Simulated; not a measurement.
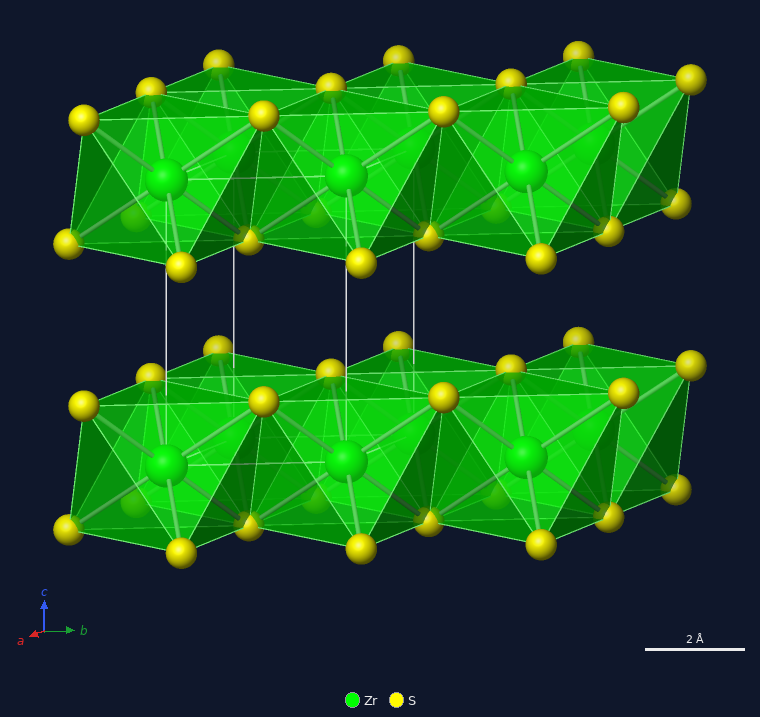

The structure as given in the input (polyhedral view of the cell of the calculation, repeated 1 × 2 × 1, seen slightly off an axis; polyhedra are completed across the faces of the cell). An atom can appear more than once, as a periodic image.

# ZrS$_{2}$: single-point calculation

ZrS$_{2}$ (P-3m1, 3 atoms in the cell), set up with DFT, PBEsol, plane waves, PAW.

The structure was built on a prototype by a generator. The geometry comes from this level: r2scan-rvv10.

Input:
```yaml
crystal:
  lattice:
    - [3.6743990861, 0.0, 0.0]
    - [-1.8371995431, 3.1821229522, 0.0]
    - [0.0, 0.0, 5.8568562897]
  atoms:
    - { symbol: Zr, position: [0.0, 0.0, 0.0] }
    - { symbol: S, position: [0.3333333333, 0.6666666667, 0.2462324589] }
    - { symbol: S, position: [0.6666666667, 0.3333333333, 0.7537675411] }
kpoints:
  mp_grid: { grid: [6, 6, 2] }
hamiltonian:
  xc: pbesol
scf:
  occupations: { method: fixed }
output:
  optics:
    e_range: [12, 0]
    de: 0.05
    sigma: 0.4
    scissors: 0.6
    scheme: gaussian
    bands: auto
```

Run on 4 threads of Arm Neoverse V2, 24 GiB of memory available, shared host.

Launched with:
```bash
dft run input.yaml --threads 4 --pin off --max-ram 3686MiB --backend cpu --events-out ev --progress --plain --runs-dir out
```

The program's output:
```
Error: invalid value for `output.optics.e_range`: [12, 0] eV must be finite with min < max
```

Outcome:

| quantity | value |
| --- | --- |
| outcome | refused by the program |
| space group (tolerance 0.01 Å) | P-3m1 (164) |

Diagnosis:

Some settings of this run were drawn to be unusual or wrong. The program refused the input: “invalid value for `output.optics.e_range`: [12, 0] eV must be finite with min < max”

Run time: the run behind this (3 atoms in its input) lasted 0.09 s of wall time on 4 threads of Arm Neoverse V2. The machine was shared with other jobs. The program was a development build.
